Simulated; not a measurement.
# Layer-resolved density of states of Mo(321)

The density of states of Mo(321), projected onto the atoms of each layer (PBE, 22 × 10 k-points in the plane). Symbols along the top name the layers, the dashed line is the Fermi level. The brightest or darkest 1 % of values share one colour.

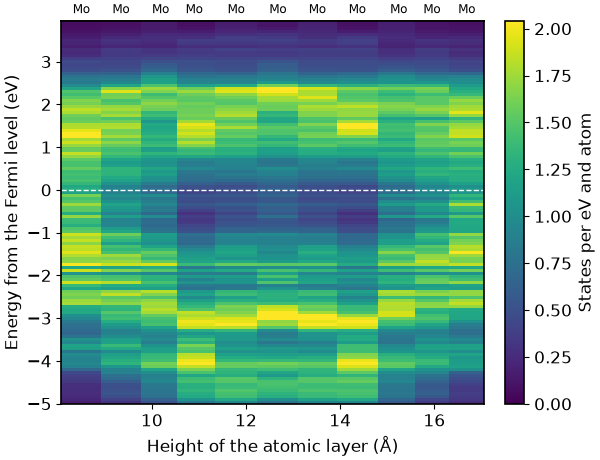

Within 1 eV of the Fermi level the lowest layer holds 1.47 states per eV and atom, the topmost 1.30 and the middle one 0.75. Near the lower face the layers keep the bulk's spacing, near the upper one they are relaxed.

Unless a measurement is named, the values are calculated.

Measured cost: 5.8 min on 4 threads of Arm Neoverse V2, shared host (SCF and DOS, PBE, Mo, 11 atoms, k-mesh 22×10×1, cutoff 420 eV).
